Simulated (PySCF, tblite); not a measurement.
# CH₄N−: protonation

Wanted: protonation for CH₄N− (`[CH2-]N`).

Programs: tblite 0.8.0 and PySCF 2.14.0, with routines of our own; each step states its level. All values are computed. Atoms count from 0.

## 1. The starting structure

6 atoms, charge -1, multiplicity 1; geometry from: start built from the parent or by distance geometry.

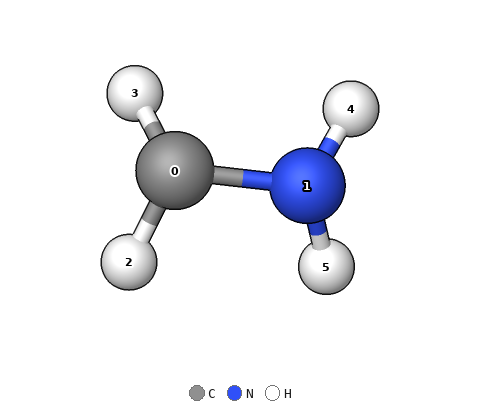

The starting geometry (carbon grey, nitrogen blue, hydrogen white).

## 2. Geometry optimisation with GFN2-xTB

What the job is given:

```
{"job": {"kind": "relax", "xc": "GFN2-xTB", "basis": "xTB"}, "charge": -1, "multiplicity": 1}
C     -0.694500     0.085400     0.343500
N      0.712100    -0.055000     0.302000
H     -1.136400    -0.865600    -0.030900
H     -1.057000     0.930800    -0.320700
H      1.201200     0.779500    -0.028800
H      0.980700    -0.871100    -0.308200
```

Launch:

```console
$ OMP_NUM_THREADS=1 python redox_run.py task.json out
```

This one command runs all jobs of the session in turn.

The program printed:

```text
step      E/eV     max force
  0    -194.01359    3.384
  1    -194.21826    1.392
  2    -194.28072    0.581
  3    -194.30482    0.341
  4    -194.31320    0.300
  5    -194.32198    0.223
  6    -194.32519    0.189
  7    -194.32807    0.195
  8    -194.33265    0.271
  9    -194.34063    0.423
 10    -194.34975    0.457
 11    -194.35597    0.354
 12    -194.36403    0.309
 13    -194.37433    0.390
 14    -194.38710    0.501
 15    -194.40157    0.552
 16    -194.41786    0.477
 17    -194.43493    0.337
 18    -194.44341    0.319
 19    -194.44284    0.379
 20    -194.44905    0.113
 21    -194.44980    0.082
 22    -194.45049    0.037
 23    -194.45058    0.029
 24    -194.45063    0.012
 25    -194.45064    0.006
```

Hardware: 1 thread of Arm Neoverse V2, shared host.

Step by step:

```csv
step,energy from step 0 (eV),largest force (eV/Å)
0,0.0000,3.3836
1,-0.2047,1.3923
2,-0.2671,0.5814
3,-0.2912,0.3410
4,-0.2996,0.3001
5,-0.3084,0.2232
6,-0.3116,0.1889
7,-0.3145,0.1952
8,-0.3191,0.2712
9,-0.3270,0.4232
10,-0.3362,0.4567
11,-0.3424,0.3540
12,-0.3504,0.3087
13,-0.3607,0.3900
14,-0.3735,0.5014
15,-0.3880,0.5522
16,-0.4043,0.4771
17,-0.4213,0.3366
18,-0.4298,0.3195
19,-0.4292,0.3793
20,-0.4355,0.1133
21,-0.4362,0.0822
22,-0.4369,0.0373
23,-0.4370,0.0294
24,-0.4370,0.0118
25,-0.4370,0.0060
```

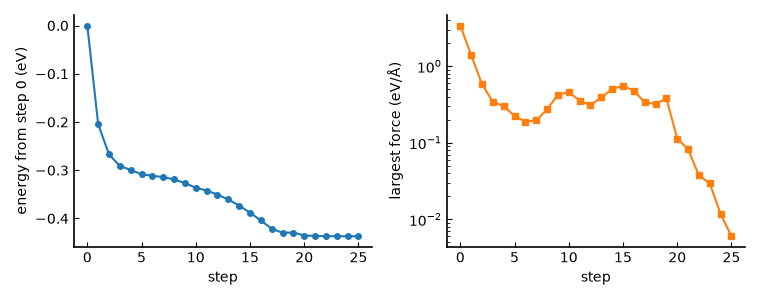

Energy and largest force along the relaxation.

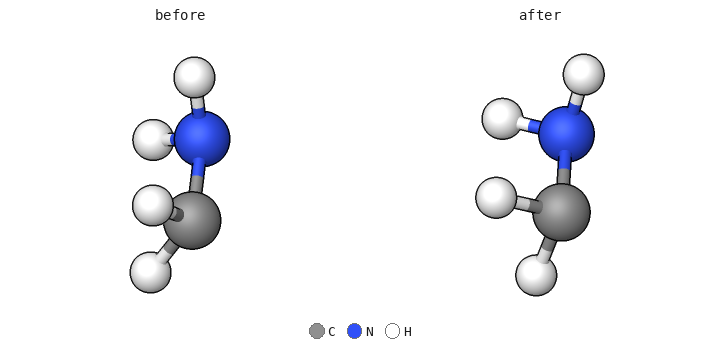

The geometry before (left) and after (right).

Close pairs (by a distance rule), those that changed most:

```csv
bond,before (Å),after (Å),change (Å)
C0–N1,1.414,1.505,+0.091
C0–H3,1.135,1.166,+0.031
C0–H2,1.113,1.142,+0.029
N1–H5,1.054,1.040,-0.014
N1–H4,1.022,1.024,+0.001
```

The end geometry stands in the next job.

## 3. Infrared spectrum with GFN2-xTB

What the job is given:

```
{"job": {"kind": "ir", "xc": "GFN2-xTB", "basis": "xTB"}, "charge": -1, "multiplicity": 1}
C     -0.724590     0.189553     0.366176
N      0.733322    -0.173778     0.283591
H     -1.257493    -0.814089     0.252598
H     -1.005946     0.716101    -0.634888
H      1.253695     0.707415     0.303571
H      1.007256    -0.621222    -0.614197
```

The program printed:

```text
mode    cm-1     km/mol
  1     398.4     16.25
  2     811.6     59.63
  3     956.7     16.74
  4    1016.3      4.57
  5    1249.4     53.50
  6    1287.9     22.93
  7    1530.2    153.72
  8    1622.1      6.30
  9    2143.9    973.24
 10    2418.0    576.81
 11    2911.7    376.48
 12    3256.4    142.30
ZPE 117.249  H(298)-E 128.471  G(298)-E 57.718 kJ/mol  S 237.31 J/(mol K)
```

Which atoms move in the most intense modes:

```csv
cm⁻¹,km/mol,atoms
812,59.6,"N1 40 %, C0 35 %, H5 16 %"
1249,53.5,"H3 59 %, C0 14 %, N1 11 %"
1288,22.9,"H2 45 %, H4 17 %, C0 16 %, H5 11 %"
1530,153.7,"H3 45 %, H2 42 %"
2144,973.2,H3 89 %
2418,576.8,H2 90 %
2912,376.5,H5 93 %
3256,142.3,H4 94 %
```

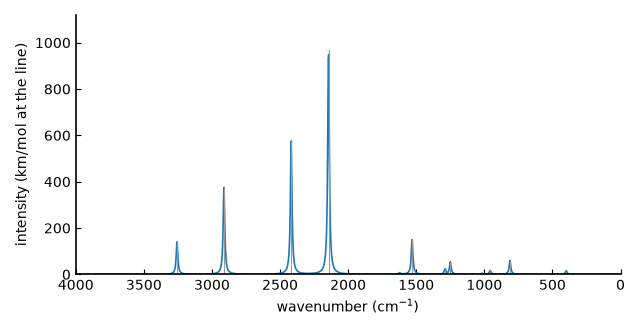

The infrared spectrum from these modes, unscaled. Lines are broadened to a width of 14 cm⁻¹ (Lorentzian).

## 4. Relaxing the molecule at PBE0-D3(BJ)/ma-def2-SVP

Settings changed since step 3:

```diff
@@ -1,2 +1,2 @@
-{"job": {"kind": "ir", "xc": "GFN2-xTB", "basis": "xTB"}, "charge": -1, "multiplicity": 1}
+{"job": {"xc": "PBE0", "basis": "ma-def2-SVP", "d3": "d3bj", "grid": 1, "kind": "geom"}, "charge": -1, "multiplicity": 1}
 C     -0.724590     0.189553     0.366176
```

The program printed:

```text
step   0  E = -94.98963384  max force = 0.024684
step   1  E = -94.99275336  max force = 0.019960
step   2  E = -94.99406766  max force = 0.004475
step   3  E = -94.99430391  max force = 0.003432
step   4  E = -94.99442374  max force = 0.000753
step   5  E = -94.99443340  max force = 0.000491
step   6  E = -94.99443540  max force = 0.000263
optimisation converged
```

Wall time 3.3 s (1 thread of Arm Neoverse V2, shared host).

Step by step:

```csv
step,energy from step 0 (eV),largest force component (eV/Å)
0,0.0000,1.2693
1,-0.0849,1.0264
2,-0.1207,0.2301
3,-0.1271,0.1765
4,-0.1303,0.0387
5,-0.1306,0.0252
6,-0.1307,0.0135
```

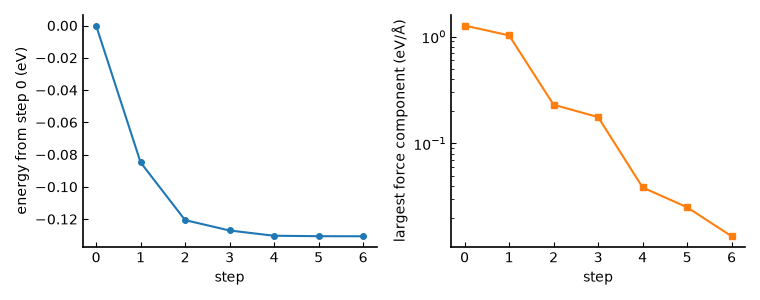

Energy and force, step by step.

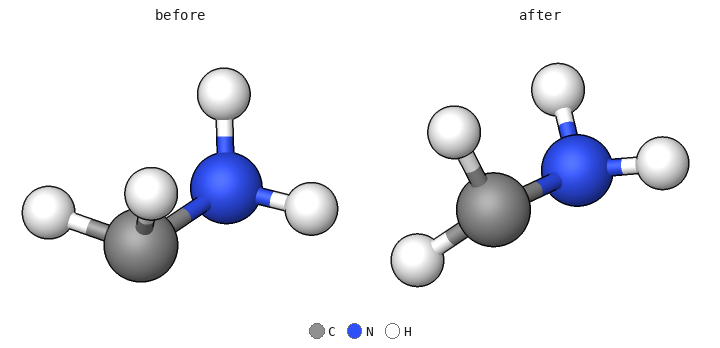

Before and after, at one scale.

Distances of close pairs at the start and the end, largest changes first:

```csv
bond,before (Å),after (Å),change (Å)
C0–H3,1.166,1.119,-0.046
C0–H2,1.142,1.113,-0.029
C0–N1,1.505,1.477,-0.027
N1–H5,1.040,1.027,-0.013
N1–H4,1.024,1.015,-0.008
```

The end geometry stands in the next job.

```csv
at the end point,value
point group (found at 0.08 Å tolerance),C1
"rotational constants (GHz, main isotopes)","134.8, 23.734, 23.513"
```

## 5. Harmonic vibrations (CH4N−): PBE0-D3(BJ)/ma-def2-SVP

What the job is given:

```
{"job": {"xc": "PBE0", "basis": "ma-def2-SVP", "d3": "d3bj", "grid": 2, "kind": "hessian"}, "charge": -1, "multiplicity": 1}
C     -0.699824     0.315368     0.110951
N      0.730073    -0.032438     0.240893
H     -1.292788    -0.273996     0.845014
H     -1.105443     0.087685    -0.907190
H      1.321236     0.747514    -0.029049
H      1.052204    -0.840020    -0.305426
```

The program printed:

```text
coarse grid: 4632 points
cycle   1  E = -94.8769866384  dE =  2.035e-02  |g| = 5.549e-01  |ddm| = 2.255e+00
cycle   2  E = -94.6204717431  dE =  2.565e-01  |g| = 1.064e+00  |ddm| = 3.521e+00
cycle   3  E = -94.9843817486  dE = -3.639e-01  |g| = 3.906e-02  |ddm| = 2.632e+00
cycle   4  E = -94.9847430699  dE = -3.613e-04  |g| = 2.236e-02  |ddm| = 1.311e-01
cycle   5  E = -94.9848451100  dE = -1.020e-04  |g| = 9.116e-03  |ddm| = 3.880e-02
cycle   6  E = -94.9848635361  dE = -1.843e-05  |g| = 1.624e-03  |ddm| = 1.359e-02
cycle   7  E = -94.9848644896  dE = -9.535e-07  |g| = 2.321e-04  |ddm| = 6.743e-03
final grid: 43688 points
cycle   8  E = -94.9944436925  dE = -4.014e-06  |g| = 6.413e-03  |ddm| = 2.248e-02
cycle   9  E = -94.9944245540  dE =  1.914e-05  |g| = 1.056e-02  |ddm| = 2.187e-02
cycle  10  E = -94.9944549360  dE = -3.038e-05  |g| = 1.880e-04  |ddm| = 1.404e-02
cycle  11  E = -94.9944549413  dE = -5.278e-09  |g| = 1.178e-04  |ddm| = 3.930e-04
cycle  12  E = -94.9944549447  dE = -3.378e-09  |g| = 2.816e-05  |ddm| = 1.721e-04
cycle  13  E = -94.9944549449  dE = -2.370e-10  |g| = 2.553e-06  |ddm| = 6.754e-05
cycle  14  E = -94.9944549449  dE = -7.191e-12  |g| = 7.315e-07  |ddm| = 1.673e-05
converged SCF energy = -94.9944549449

mode    cm-1
  1     442.2
  2     696.8
  3     814.9
  4    1014.1
  5    1141.8
  6    1179.0
  7    1449.6
  8    1605.0
  9    2870.1
 10    2970.2
 11    3348.4
 12    3567.0
ZPE 126.200  H(298)-E 137.540  G(298)-E 66.820 kJ/mol  S 237.19 J/(mol K)
```

Wall time 11 s (1 thread of Arm Neoverse V2, shared host); peak memory 0.68 GiB.

Zero-point energy 126.20 kJ/mol (xTB gave 117.25).

## 6. Single point (CH₄N−): M06-2X/ma-def2-TZVP

Geometry: PBE0-D3(BJ)/ma-def2-SVP.

What the job is given:

```
{"job": {"kind": "sp", "xc": "M06-2X", "basis": "ma-def2-TZVP", "grid": 3}, "charge": -1, "multiplicity": 1}
C     -0.699824     0.315368     0.110951
N      0.730073    -0.032438     0.240893
H     -1.292788    -0.273996     0.845014
H     -1.105443     0.087685    -0.907190
H      1.321236     0.747514    -0.029049
H      1.052204    -0.840020    -0.305426
```

The program printed:

```text
coarse grid: 20192 points
cycle   1  E = -95.0769169154  dE =  2.869e-02  |g| = 5.009e-01  |ddm| = 1.599e+00
cycle   2  E = -94.8908241205  dE =  1.861e-01  |g| = 9.000e-01  |ddm| = 2.478e+01
cycle   3  E = -95.1613801214  dE = -2.706e-01  |g| = 8.430e-02  |ddm| = 2.381e+01
cycle   4  E = -95.1633659000  dE = -1.986e-03  |g| = 4.942e-02  |ddm| = 2.691e-01
cycle   5  E = -95.1639781821  dE = -6.123e-04  |g| = 9.696e-03  |ddm| = 2.373e-01
cycle   6  E = -95.1640599277  dE = -8.175e-05  |g| = 3.167e-03  |ddm| = 2.081e-01
cycle   7  E = -95.1640811017  dE = -2.117e-05  |g| = 1.255e-03  |ddm| = 1.172e-01
cycle   8  E = -95.1640883043  dE = -7.203e-06  |g| = 4.532e-04  |ddm| = 8.422e-02
final grid: 67256 points
cycle   9  E = -95.1643094397  dE = -3.819e-06  |g| = 9.775e-04  |ddm| = 1.806e-02
cycle  10  E = -95.1643096811  dE = -2.414e-07  |g| = 1.180e-03  |ddm| = 9.671e-03
cycle  11  E = -95.1643100521  dE = -3.711e-07  |g| = 1.427e-04  |ddm| = 3.414e-03
cycle  12  E = -95.1643101394  dE = -8.724e-08  |g| = 7.433e-05  |ddm| = 6.441e-03
cycle  13  E = -95.1643101623  dE = -2.294e-08  |g| = 4.515e-05  |ddm| = 3.803e-03
cycle  14  E = -95.1643101670  dE = -4.716e-09  |g| = 1.734e-05  |ddm| = 1.837e-03
converged SCF energy = -95.1643101670
```

Wall time 3.8 s (1 thread of Arm Neoverse V2, shared host).

The fields below are evaluated on a grid from the run's orbitals.

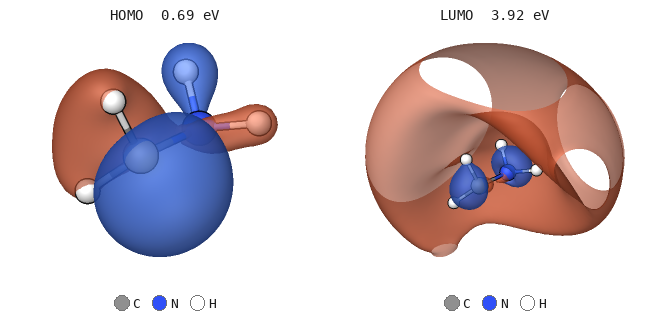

Frontier orbitals at M06-2X/ma-def2-TZVP; each surface holds 70 % of the orbital's density, blue and red mark the sign. The LUMO is diffuse and is cut off by the edge of the grid.

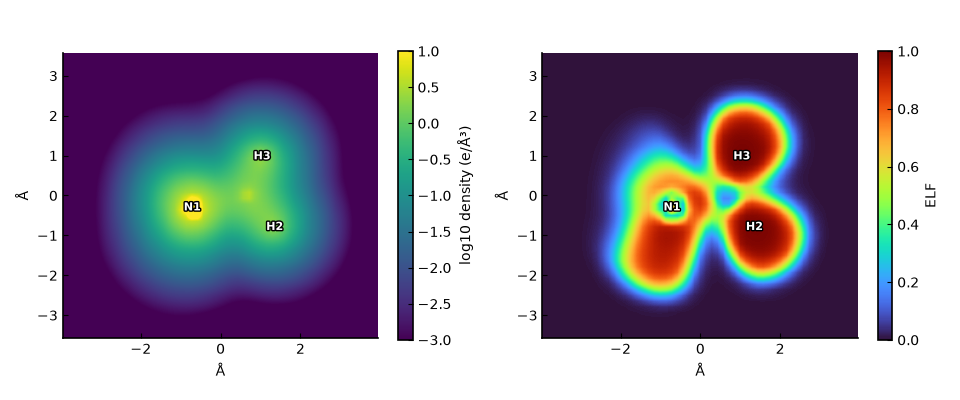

Density (left) and ELF (right) in a plane through or near 3 of the atoms.

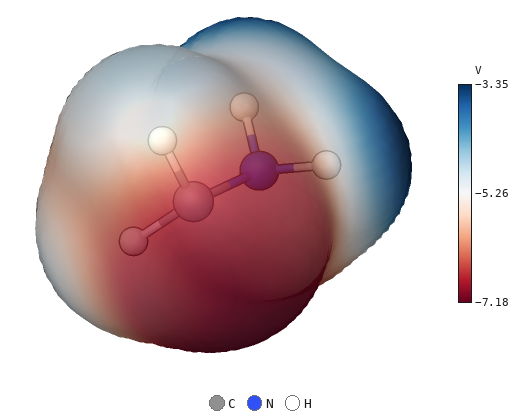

Electrostatic potential on the surface of density 0.002 e/bohr³; red is low, blue high. It runs from -7.18 V near C0 to -3.35 V near H4.

## 7. Relaxing the molecule with GFN2-xTB

This step treats CH5N, `CN`.

What the job is given:

```
{"job": {"kind": "relax", "xc": "GFN2-xTB", "basis": "xTB"}, "charge": 0, "multiplicity": 1}
C     -0.683600     0.309300     0.105700
N      0.719300    -0.023800     0.217900
H     -1.275300    -0.281600     0.848200
H     -1.107900     0.102300    -0.927800
H      1.318000     0.743700    -0.017700
H      1.041200    -0.841700    -0.314200
H     -0.847100     1.335100     0.371600
```

The program printed:

```text
step      E/eV     max force
  0    -206.33721    1.447
  1    -206.38135    0.448
  2    -206.39259    0.353
  3    -206.40583    0.423
  4    -206.41173    0.222
  5    -206.41484    0.163
  6    -206.41669    0.150
  7    -206.41884    0.154
  8    -206.42083    0.166
  9    -206.42300    0.189
 10    -206.42537    0.163
 11    -206.42827    0.224
 12    -206.43201    0.283
 13    -206.43631    0.262
 14    -206.44007    0.188
 15    -206.44342    0.185
 16    -206.44749    0.216
 17    -206.45178    0.243
 18    -206.45489    0.167
 19    -206.45638    0.084
 20    -206.45690    0.137
 21    -206.45739    0.067
 22    -206.45760    0.039
 23    -206.45769    0.025
 24    -206.45773    0.016
 25    -206.45775    0.009
```

Relaxation path:

```csv
step,energy from step 0 (eV),largest force (eV/Å)
0,0.0000,1.4472
1,-0.0441,0.4477
2,-0.0554,0.3532
3,-0.0686,0.4234
4,-0.0745,0.2223
5,-0.0776,0.1635
6,-0.0795,0.1495
7,-0.0816,0.1539
8,-0.0836,0.1665
9,-0.0858,0.1894
10,-0.0882,0.1632
11,-0.0911,0.2236
12,-0.0948,0.2826
13,-0.0991,0.2620
14,-0.1029,0.1876
15,-0.1062,0.1850
16,-0.1103,0.2163
17,-0.1146,0.2434
18,-0.1177,0.1668
19,-0.1192,0.0843
20,-0.1197,0.1371
21,-0.1202,0.0669
22,-0.1204,0.0387
23,-0.1205,0.0249
24,-0.1205,0.0157
25,-0.1205,0.0094
```

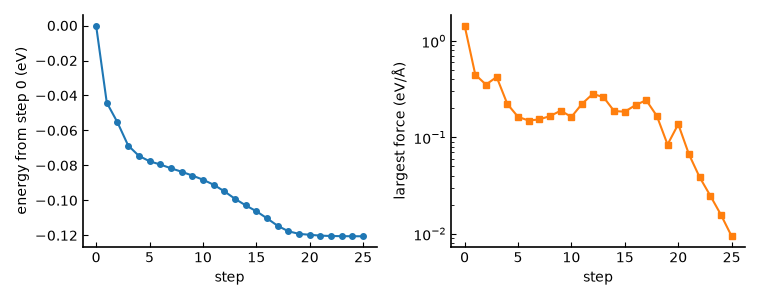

Energy and force, step by step.

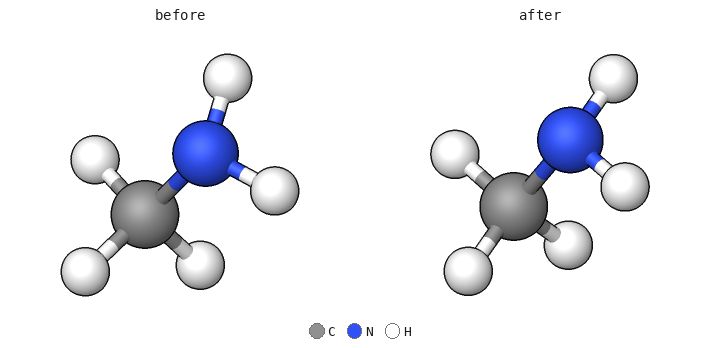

The geometry before (left) and after (right).

Distances of close pairs at the start and the end, largest changes first:

```csv
bond,before (Å),after (Å),change (Å)
C0–H3,1.136,1.100,-0.036
C0–H2,1.118,1.089,-0.029
C0–H6,1.072,1.090,+0.017
N1–H4,1.002,1.015,+0.013
N1–H5,1.027,1.015,-0.013
C0–N1,1.446,1.452,+0.006
```

The end geometry stands in the next job.

(Continued in part 2 of 4.)
